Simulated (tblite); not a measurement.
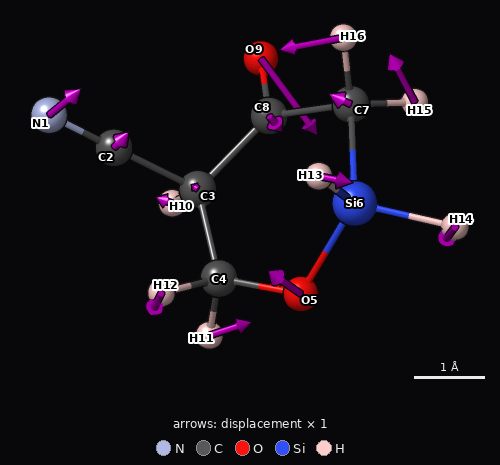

A relaxation of C5H7NO2Si. The starting structure is drawn; purple arrows show the displacements, at their true length. The two geometries are superimposed by the best rigid fit.

A ball-and-stick model, seen at a tilt.

All numbers below come from GFN2-xTB geometry optimisation, gas phase in tblite. 

### Atoms of which element are displaced furthest, and by how much?

Oxygen: up to 1.44 Å, against 0.96 Å for hydrogen.

### What did the optimiser do to the structure, and how much energy did it gain?

Over 125 geometry steps the energy falls by 113.7 kJ/mol. The largest move after the best rigid fit is that of O9, 1.44 Å. Largest moves by element: O 1.44 Å, H 0.96 Å, N 0.71 Å, C 0.39 Å, Si 0.04 Å. Near-neighbour distances that change, for instance: C3–C4 1.448 → 1.548 Å, Si6–C7 1.843 → 1.928 Å, C3–C8 1.463 → 1.539 Å, C3–H10 1.139 → 1.096 Å. Bond angles that change, for instance: C4–C3–C8 121.0° → 107.2°, O5–Si6–H13 115.4° → 102.2°, C3–C8–C7 126.3° → 113.8°. Among other motions, torsion angles change about O5–Si6 by about 75°, C4–O5 by about 75°, C7–C8 by about 65°.

Run time: the GFN2-xTB geometry optimisation behind this (16 atoms in its input) took 2.9 s on one thread of Intel Xeon at 2.5 GHz, with a peak memory of 0.18 GiB. The host was shared, so the time is rough.
